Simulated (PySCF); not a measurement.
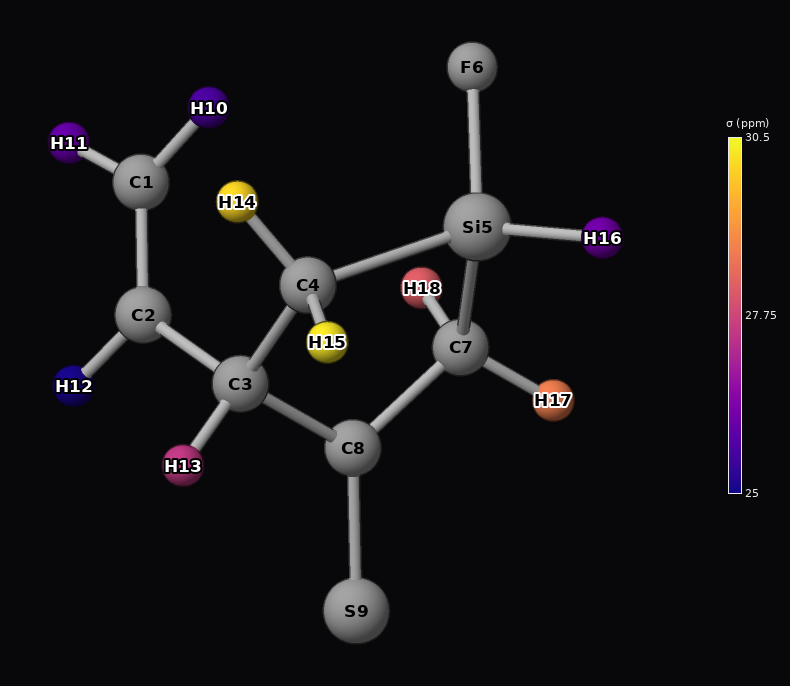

Atoms are coloured by their isotropic NMR shieldings (H only, the others grey). The computed structure is the end point of a GFN2-xTB optimisation. No frequency run is at hand to confirm it as a minimum. Method: GIAO PBE0/pcSseg-1 NMR shielding, non-relativistic, gas phase (PySCF 2.14.0).

List the isotropic NMR shieldings of the H atoms.

| atom | σ (ppm) |
| --- | --- |
| H10 | 25.71 |
| H11 | 26.05 |
| H12 | 25.10 |
| H13 | 27.50 |
| H14 | 30.03 |
| H15 | 30.26 |
| H16 | 26.22 |
| H17 | 28.75 |
| H18 | 28.19 |

The geometry is semi-empirical. Around Si such bond lengths and angles can be off by a tenth of an ångström or more and by several degrees, and values that hang on the shape move with them.

Cost: the PBE0/pcSseg-1 NMR shielding run behind this (18 atoms in its input) took 91 s on one thread of Arm Neoverse N1, with a peak memory of 0.92 GiB. The host was shared, so the time is rough.
